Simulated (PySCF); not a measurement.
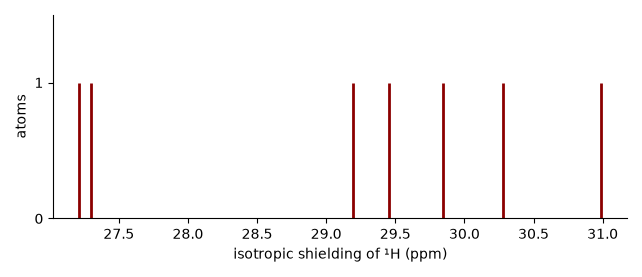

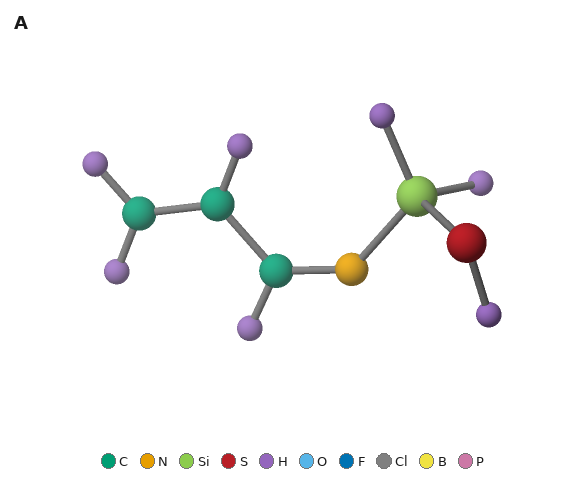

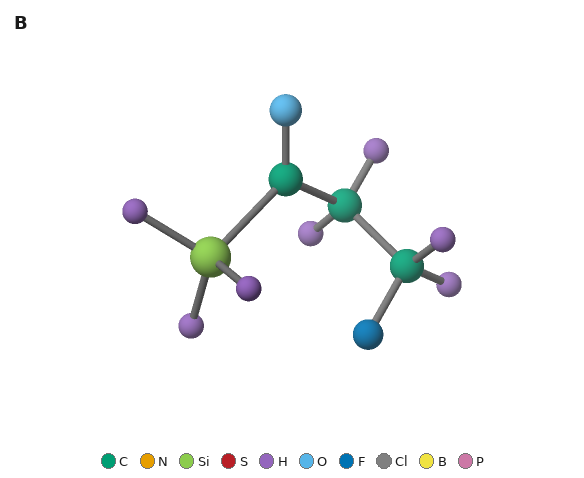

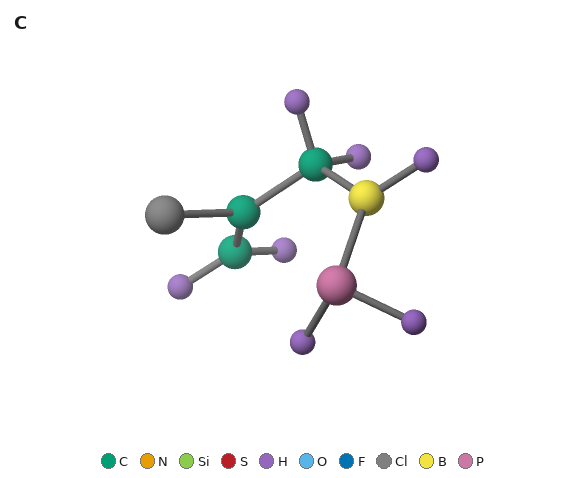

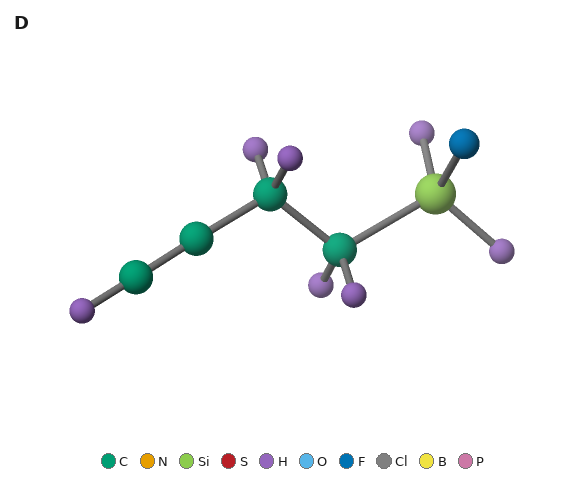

The sticks are computed shieldings of one of the molecules, for one fixed geometry (PBE0-D3(BJ)/def2-SVP) without averaging over rotations. Low shielding means a high chemical shift. Method: GIAO WP04/pcSseg-1 NMR shielding, non-relativistic, gas phase (PySCF 2.14.0).

**Match the spectrum to a structure.**

D, `C#CCC[SiH2]F`. Its 7 H atoms give lines at 27.21, 27.30, 29.19, 29.45, 29.85, 30.28, 30.99 ppm.

Time and hardware: 4 timed runs behind this (WP04/pcSseg-1 NMR shielding; inputs of 13 atoms) took 14 to 23 s of wall time each, on one thread of Arm Neoverse V1 or Arm Neoverse V2. The hosts were shared with other jobs, which can slow a run.
